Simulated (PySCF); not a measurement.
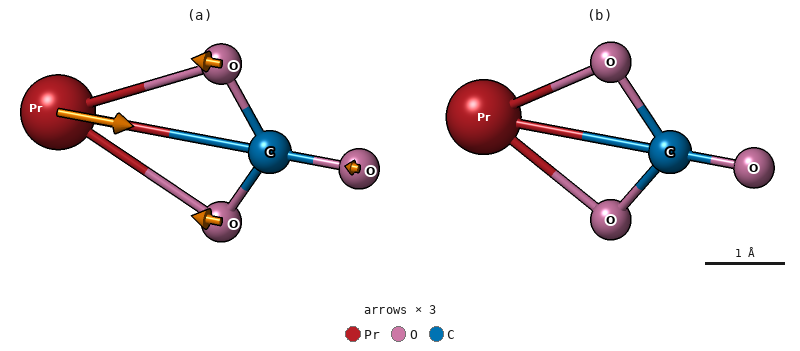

The structure of PrCO₃ (charge +1) before (left) and after (right) a relaxation, at one scale. The orange arrows give the displacements, 3 times their true length.

Style: ball-and-stick. Shown at a tilt.

The calculation used RKS PBE0, Pr lcecp-1-SVP with ECP48, O def2-SVP, C def2-SVP; non-relativistic Hamiltonian with scalar-relativistic core potentials; density fitting in PySCF 2.14.0.

Input
```
mol = gto.M(atom='''
Pr     0.00000     0.00000    -0.87624
O      1.10000    -0.00000     1.40766
O     -1.10000     0.00000     1.40766
C      0.00000     0.00000     2.08766
O      0.00000     0.00000     3.33766''',
    basis={'Pr': 'lcecp-1-SVP', 'O': 'def2-SVP', 'C': 'def2-SVP'},
    ecp={'Pr': 'lcecp-1-SVP'},
    charge=1, spin=0)
mf = dft.RKS(mol, xc='PBE0')
mf.grids.atom_grid = (50, 194)  # f atoms: at least (60, 302), unpruned
mf = mf.density_fit()  # Pr AutoAux, O def2-universal-JKFIT, C def2-universal-JKFIT
mf.conv_tol = 1e-08; mf.max_cycle = 55
mf.kernel(dm0)
# quasi-Newton relaxation in Cartesian coordinates to a largest gradient under 0.00045 Eh/bohr, steps kept in the point group
```

Launched with:
```bash
OMP_NUM_THREADS=2 python run.py
```

Summarise the run.

Answer. The atom that moves furthest after the best rigid fit is Pr1 (0.36 Å). Largest moves by element: Pr 0.36 Å, O 0.15 Å. C stays in place. Near-neighbour distances that change, for instance: Pr1–O2 2.535 → 2.092 Å, Pr1–C4 2.964 → 2.611 Å, O2–C4 1.293 → 1.377 Å, C4–O5 1.250 → 1.174 Å. Bond angles that change, for instance: O2–Pr1–O3 51.4° → 63.3°, O2–C4–O3 116.6° → 105.8°, O2–Pr1–C4 25.7° → 31.7°. The energy falls by 237.3 kJ/mol in 7 geometry steps. The largest force component goes from 6 to 0.0032 eV/Å. The run took 22 s on 2 threads of Arm Neoverse V1, on a shared host, peak memory 0.71 GiB.
